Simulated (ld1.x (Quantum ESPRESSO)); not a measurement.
**Pseudopotential generation: At (part 2 of 2)**

Continued. System: astatine (At, Z = 85), core [Xe] 4f14, reference valence 5d10 6s1.5 6p5.5, valence charge 17. Method: RRKJ potential, LDA (PZ), fully relativistic, made with ld1.x (Quantum ESPRESSO) 7.5.

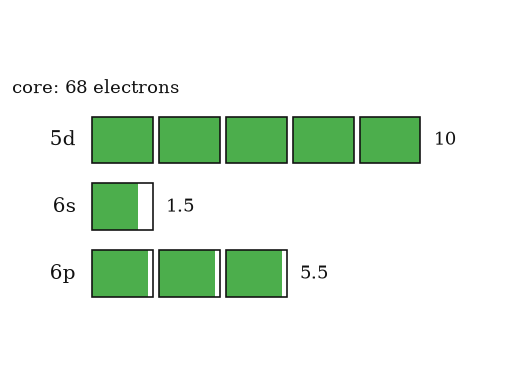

The valence shells of the reference configuration: a box for each of the 2l + 1 orbitals, shaded by the share of the shell that is filled, with the electron count at the right.

## Output of the test run (extracts), continued
```
     ---------------------- Testing the pseudopotential ----------------------

     At
     dirac relativistic calculation

     atomic number is 85.00   valence charge is 17.00
     dft =PZ   lsd =0 sic =0 latt =0  beta=0.20 tr2=1.0E-14
     mesh =1285 r(mesh) = 100.21809 xmin = -7.00 dx = 0.01250

     n l  j  nl             e AE (Ry)       e PS (Ry)    De AE-PS (Ry)
     3 2 1.5 5D   1( 4.00)       -3.07453       -3.07457        0.00004
     3 2 2.5 5D   1( 6.00)       -2.78518       -2.78524        0.00005
     1 0 0.5 6S   1( 2.00)       -1.43478       -1.43503        0.00025
     2 1 0.5 6P   1( 1.67)       -0.66807       -0.66830        0.00023
     2 1 1.5 6P   1( 3.33)       -0.44598       -0.44616        0.00018

     eps = 1.4E-15  iter = 29

     Etot =  -45831.191941 Ry,  -22915.595971 Ha, -623565.133011 eV
     Etotps =  -189.624021 Ry,     -94.812011 Ha,   -2579.966239 eV
     dEtot_ae =      -0.460437 Ry
     dEtot_ps =      -0.460453 Ry,   Delta E=       0.000016 Ry

     Ekin =      93.503542 Ry,      46.751771 Ha,    1272.180504 eV
     Encl =    -313.263008 Ry,    -156.631504 Ha,   -4262.160357 eV
     Ehrt =     161.015219 Ry,      80.507609 Ha,    2190.723657 eV
     Ecxc =     -18.866627 Ry,      -9.433313 Ha,    -256.693536 eV
     Epseu=    -112.013147 Ry,     -56.006574 Ha,   -1524.016507 eV

     ---------------------- End of pseudopotential test ----------------------

     ---------------------- Testing the pseudopotential ----------------------

     At
     dirac relativistic calculation

     atomic number is 85.00   valence charge is 17.00
     dft =PZ   lsd =0 sic =0 latt =0  beta=0.20 tr2=1.0E-14
     mesh =1285 r(mesh) = 100.21809 xmin = -7.00 dx = 0.01250

     n l  j  nl             e AE (Ry)       e PS (Ry)    De AE-PS (Ry)
     3 2 1.5 5D   1( 4.00)       -3.73636       -3.73289       -0.00346
     3 2 2.5 5D   1( 6.00)       -3.44623       -3.44297       -0.00326
     1 0 0.5 6S   1( 2.00)       -2.06094       -2.06023       -0.00071
     2 1 0.5 6P   1( 1.33)       -1.26405       -1.26367       -0.00038
     2 1 1.5 6P   1( 2.67)       -1.01274       -1.01248       -0.00026

     eps = 5.7E-15  iter = 21

     Etot =  -45830.389694 Ry,  -22915.194847 Ha, -623554.217885 eV
     Etotps =  -188.821795 Ry,     -94.410898 Ha,   -2569.051403 eV
     dEtot_ae =       0.341810 Ry
     dEtot_ps =       0.341772 Ry,   Delta E=       0.000037 Ry

     Ekin =      93.270915 Ry,      46.635458 Ha,    1269.015453 eV
     Encl =    -301.958846 Ry,    -150.979423 Ha,   -4108.359399 eV
     Ehrt =     150.428224 Ry,      75.214112 Ha,    2046.680258 eV
     Ecxc =     -18.305371 Ry,      -9.152686 Ha,    -249.057263 eV
     Epseu=    -112.256718 Ry,     -56.128359 Ha,   -1527.330451 eV

     ---------------------- End of pseudopotential test ----------------------

     ---------------------- Testing the pseudopotential ----------------------

     At
     dirac relativistic calculation

     atomic number is 85.00   valence charge is 17.00
     dft =PZ   lsd =0 sic =0 latt =0  beta=0.20 tr2=1.0E-14
     mesh =1285 r(mesh) = 100.21809 xmin = -7.00 dx = 0.01250

     n l  j  nl             e AE (Ry)       e PS (Ry)    De AE-PS (Ry)
     3 2 1.5 5D   1( 4.00)       -4.48090       -4.47274       -0.00816  !
     3 2 2.5 5D   1( 6.00)       -4.18949       -4.18178       -0.00770  !
     1 0 0.5 6S   1( 2.00)       -2.75395       -2.75180       -0.00215
     2 1 0.5 6P   1( 1.00)       -1.92308       -1.92167       -0.00142
     2 1 1.5 6P   1( 2.00)       -1.64093       -1.63999       -0.00094

     eps = 4.3E-15  iter = 17

     Etot =  -45828.978422 Ry,  -22914.489211 Ha, -623535.016549 eV
     Etotps =  -187.411196 Ry,     -93.705598 Ha,   -2549.859216 eV
     dEtot_ae =       1.753082 Ry
     dEtot_ps =       1.752372 Ry,   Delta E=       0.000710 Ry

     Ekin =      92.926528 Ry,      46.463264 Ha,    1264.329817 eV
     Encl =    -289.240043 Ry,    -144.620021 Ha,   -3935.311258 eV
     Ehrt =     139.230866 Ry,      69.615433 Ha,    1894.332430 eV
     Ecxc =     -17.668202 Ry,      -8.834101 Ha,    -240.388129 eV
     Epseu=    -112.660345 Ry,     -56.330172 Ha,   -1532.822077 eV

     ---------------------- End of pseudopotential test ----------------------

     ---------------------- Testing the pseudopotential ----------------------

     At
     dirac relativistic calculation

     atomic number is 85.00   valence charge is 17.00
     dft =PZ   lsd =0 sic =0 latt =0  beta=0.20 tr2=1.0E-14
     mesh =1285 r(mesh) = 100.21809 xmin = -7.00 dx = 0.01250

     n l  j  nl             e AE (Ry)       e PS (Ry)    De AE-PS (Ry)
     3 2 1.5 5D   1( 4.00)       -3.18551       -3.18540       -0.00011
     3 2 2.5 5D   1( 6.00)       -2.89470       -2.89459       -0.00012
     1 0 0.5 6S   1( 1.00)       -1.50367       -1.50340       -0.00027
     2 1 0.5 6P   1( 2.00)       -0.72091       -0.72063       -0.00027
     2 1 1.5 6P   1( 4.00)       -0.48689       -0.48671       -0.00019

     eps = 3.4E-15  iter = 28

     Etot =  -45830.265062 Ry,  -22915.132531 Ha, -623552.522185 eV
     Etotps =  -188.697140 Ry,     -94.348570 Ha,   -2567.355383 eV
     dEtot_ae =       0.466442 Ry
     dEtot_ps =       0.466428 Ry,   Delta E=       0.000014 Ry

     Ekin =      94.184377 Ry,      47.092189 Ha,    1281.443733 eV
     Encl =    -311.365944 Ry,    -155.682972 Ha,   -4236.349479 eV
     Ehrt =     159.520565 Ry,      79.760282 Ha,    2170.387851 eV
     Ecxc =     -18.715962 Ry,      -9.357981 Ha,    -254.643635 eV
     Epseu=    -112.320176 Ry,     -56.160088 Ha,   -1528.193852 eV

     ---------------------- End of pseudopotential test ----------------------

     ---------------------- Testing the pseudopotential ----------------------

     At
     dirac relativistic calculation

     atomic number is 85.00   valence charge is 17.00
     dft =PZ   lsd =0 sic =0 latt =0  beta=0.20 tr2=1.0E-14
     mesh =1285 r(mesh) = 100.21809 xmin = -7.00 dx = 0.01250

     n l  j  nl             e AE (Ry)       e PS (Ry)    De AE-PS (Ry)
     3 2 1.5 5D   1( 4.00)       -3.39361       -3.39209       -0.00153
     3 2 2.5 5D   1( 6.00)       -3.10394       -3.10251       -0.00143
     1 0 0.5 6S   1( 2.00)       -1.73808       -1.73793       -0.00015
     2 1 0.5 6P   1( 1.50)       -0.95691       -0.95690       -0.00001
     2 1 1.5 6P   1( 3.00)       -0.72044       -0.72044        0.00000

     eps = 6.1E-15  iter = 23

     Etot =  -45830.862940 Ry,  -22915.431470 Ha, -623560.656721 eV
     Etotps =  -189.294977 Ry,     -94.647489 Ha,   -2575.489368 eV
     dEtot_ae =      -0.131436 Ry
     dEtot_ps =      -0.131409 Ry,   Delta E=      -0.000027 Ry

     Ekin =      93.402273 Ry,      46.701137 Ha,    1270.802669 eV
     Encl =    -307.813294 Ry,    -153.906647 Ha,   -4188.013211 eV
     Ehrt =     155.829212 Ry,      77.914606 Ha,    2120.164432 eV
     Ecxc =     -18.597536 Ry,      -9.298768 Ha,    -253.032366 eV
     Epseu=    -112.115633 Ry,     -56.057816 Ha,   -1525.410892 eV

     ---------------------- End of pseudopotential test ----------------------

     ---------------------- Testing the pseudopotential ----------------------

     At
     dirac relativistic calculation

     atomic number is 85.00   valence charge is 17.00
     dft =PZ   lsd =0 sic =0 latt =0  beta=0.20 tr2=1.0E-14
     mesh =1285 r(mesh) = 100.21809 xmin = -7.00 dx = 0.01250

     n l  j  nl             e AE (Ry)       e PS (Ry)    De AE-PS (Ry)
     3 2 1.5 5D   1( 4.00)       -5.29161       -5.27823       -0.01339  !
     3 2 2.5 5D   1( 6.00)       -4.99837       -4.98577       -0.01261  !
     1 0 0.5 6S   1( 2.00)       -3.49811       -3.49432       -0.00380
     2 1 0.5 6P   1( 0.67)       -2.63089       -2.62821       -0.00268
     2 1 1.5 6P   1( 1.33)       -2.31643       -2.31489       -0.00155

     eps = 7.2E-16  iter = 14

     Etot =  -45826.903858 Ry,  -22913.451929 Ha, -623506.790667 eV
     Etotps =  -185.338169 Ry,     -92.669085 Ha,   -2521.654255 eV
     dEtot_ae =       3.827646 Ry
     dEtot_ps =       3.825399 Ry,   Delta E=       0.002248 Ry

     Ekin =      92.484771 Ry,      46.242386 Ha,    1258.319416 eV
     Encl =    -275.389613 Ry,    -137.694807 Ha,   -3746.866566 eV
     Ehrt =     127.779305 Ry,      63.889652 Ha,    1738.526009 eV
     Ecxc =     -16.979745 Ry,      -8.489872 Ha,    -231.021199 eV
     Epseu=    -113.232887 Ry,     -56.616444 Ha,   -1540.611916 eV

     ---------------------- End of pseudopotential test ----------------------

     ---------------------- Testing the pseudopotential ----------------------

     At
     dirac relativistic calculation

     atomic number is 85.00   valence charge is 17.00
     dft =PZ   lsd =0 sic =0 latt =0  beta=0.20 tr2=1.0E-14
     mesh =1285 r(mesh) = 100.21809 xmin = -7.00 dx = 0.01250

     n l  j  nl             e AE (Ry)       e PS (Ry)    De AE-PS (Ry)
     3 2 1.5 5D   1( 4.00)       -6.15849       -6.14034       -0.01815  !
     3 2 2.5 5D   1( 6.00)       -5.86287       -5.84584       -0.01703  !
     1 0 0.5 6S   1( 2.00)       -4.28354       -4.27838       -0.00516  !
     2 1 0.5 6P   1( 0.33)       -3.37795       -3.37418       -0.00376
     2 1 1.5 6P   1( 0.67)       -3.02945       -3.02799       -0.00145

     eps = 7.4E-16  iter = 12

     Etot =  -45824.123235 Ry,  -22912.061617 Ha, -623468.958363 eV
     Etotps =  -182.559693 Ry,     -91.279846 Ha,   -2483.851156 eV
     dEtot_ae =       6.608269 Ry
     dEtot_ps =       6.603875 Ry,   Delta E=       0.004394 Ry

     Ekin =      91.958353 Ry,      45.979176 Ha,    1251.157129 eV
     Encl =    -260.575109 Ry,    -130.287554 Ha,   -3545.304967 eV
     Ehrt =     116.297848 Ry,      58.148924 Ha,    1582.312824 eV
     Ecxc =     -16.257746 Ry,      -8.128873 Ha,    -221.197907 eV
     Epseu=    -113.983038 Ry,     -56.991519 Ha,   -1550.818235 eV

     ---------------------- End of pseudopotential test ----------------------
```

## Key numbers

- outcome: generated
- cutoffs needed: 55 Ry and 70 Ry (the cutoffs, on a coarse ladder, from which the occupation-weighted sum of valence levels, in a spherical-Bessel basis at the reference potential, stays within 10 and 1 mRy of its value at 400 Ry); ghost states and empty shells don't enter this sum
- ghost test: no ghost state below the valence levels in the p1/2, p3/2, d3/2, d5/2, s channels (spherical-Bessel basis up to 400 Ry, 20 bohr box)
- largest excitation error: +60 meV (all-electron minus pseudo) for 5d10 6s2 6p1, out of 7 test configurations
- range over which the phases arctan(r u′/u) at the test radius agree within 0.05 rad (a looser test near the poles than one of phase shifts): s: up to about 4.0 Ry; p1/2: over the whole range computed; p3/2: up to about 0.8 Ry; d3/2: up to about 0.5 Ry; d5/2: up to about 0.9 Ry
- hardware: 1 CPU thread, shared host
- wall time: 1.9 s
